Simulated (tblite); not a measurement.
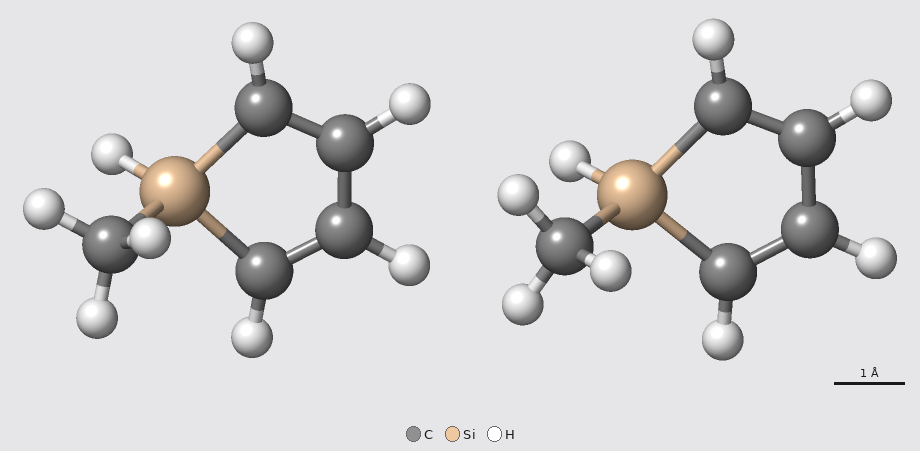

Two geometries of C₅H₈Si, drawn at one scale. One is the start of a relaxation, the other its converged end. The picture is a ball-and-stick view, seen at a tilt.

These are results of GFN2-xTB geometry optimisation, gas phase in tblite, not measurements. 

Which one is relaxed?

The right one is the relaxed one. An H atom moves most after the best rigid fit: 0.54 Å. By element the largest moves are H 0.54 Å, C 0.10 Å, Si 0.06 Å. Some distances before and after: C–Si 1.829 → 1.889 Å, C–C 1.416 → 1.456 Å, C–H 1.119 → 1.082 Å, C–Si 1.867 → 1.899 Å. Bond angles that change, for instance: C–C–H 127.6° → 122.2°, C–C–H 119.0° → 124.3°, C–C–H 120.0° → 124.3°. Among other motions, torsion angles change about C–Si by about 30°. Over 70 geometry steps the energy falls by 6.80 kcal/mol. Cost: 0.42 s on 1 thread of Arm Neoverse V1, with other jobs on the host.
